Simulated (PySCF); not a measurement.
## Electronic structure of C₇H₁₁NSi in real space

The calculation's input:

```
{"job": {"kind": "nmr", "xc": "PBE0", "basis": "pcSseg-1"}, "charge": 0, "multiplicity": 1}
C     -2.156820    -1.166246    -0.599692
C     -1.290731    -0.245208    -0.203289
C     -1.620538     1.218675    -0.255574
C      0.073465    -0.626583     0.287081
C      0.570031     0.139651     1.539074
Si     2.013553     0.938579     0.582104
C      1.180021    -0.206087    -0.734682
C      1.971800    -1.301595    -1.170683
N      2.624407    -2.190753    -1.483950
H     -1.930995    -2.218513    -0.556394
H     -3.128494    -0.904299    -0.984022
H     -0.746654     1.814084    -0.513214
H     -2.404226     1.406988    -0.985309
H     -1.981682     1.557999     0.715603
H      0.103615    -1.707069     0.447711
H      0.869721    -0.540920     2.333506
H     -0.177967     0.806374     1.960098
H      3.369878     0.579175     0.975897
H      1.882419     2.359519     0.256409
H      0.774046     0.296908    -1.613709
```

Launched as:

```sh
OMP_NUM_THREADS=1 python probes_run.py task.json out
```

Geometry: GFN2-xTB.

Level of theory: PBE0/pcSseg-1, SCF density, gas phase, non-relativistic (PySCF).

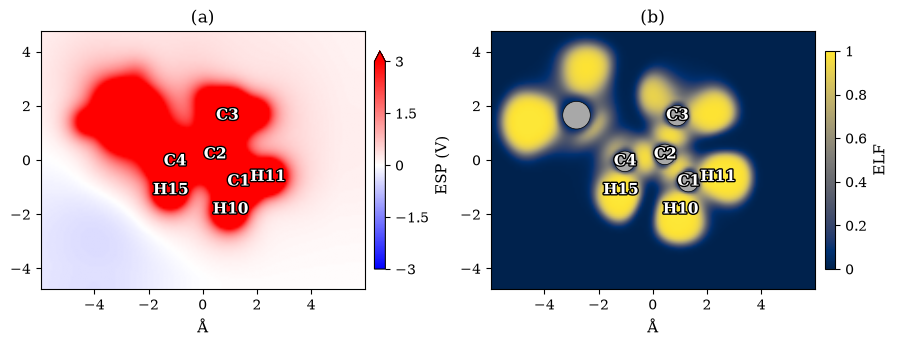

Figure 1. (a) molecular electrostatic potential; (b) ELF on the plane of atoms C3, C2 and C4. Grey discs cover the atomic cores in the ELF map.

What do the fields say about this system?

The plane passes through C and H nuclei.
C–C (1.32 Å): the ELF peaks at about 0.90 between the atoms (a short, multiple covalent bond).
C–H (1.08 Å): the ELF climbs to about 1 towards the hydrogen, as it does in any bond to H; a covalent bond by its length.
C–C (1.50 Å): the ELF peaks at about 0.95 between the atoms, as expected for a covalent bond.
In this plane, outside the dense part of the molecule, the potential is most negative (−0.4 V) near N9, which lies off the plane.

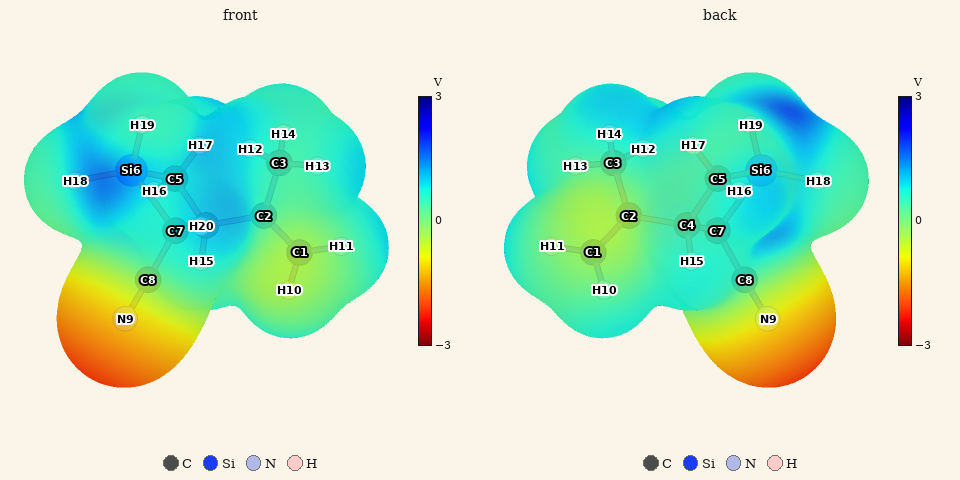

Figure 2. The molecular electrostatic potential painted on the density surface at 0.002 e/bohr³, seen from the front and from behind; the colour scale runs from red (negative) to blue (positive).

Where is the surface potential most negative and most positive?

The most negative region (about −2.1 V, or −48 kcal/mol for a unit charge) lies over N9, the most positive (about +1.8 V, or +42 kcal/mol for a unit charge) over Si6. N9 is a likely acceptor of a hydrogen bond.

What dipole moment does the calculation give?

Its dipole moment is 4.75 D.

Time and hardware: the PBE0/pcSseg-1 NMR shielding run behind this (20 atoms in its input) took 2.7 min on one thread of Intel Xeon at 2.5 GHz, with a peak memory of 1 GiB. The host was shared with other jobs.
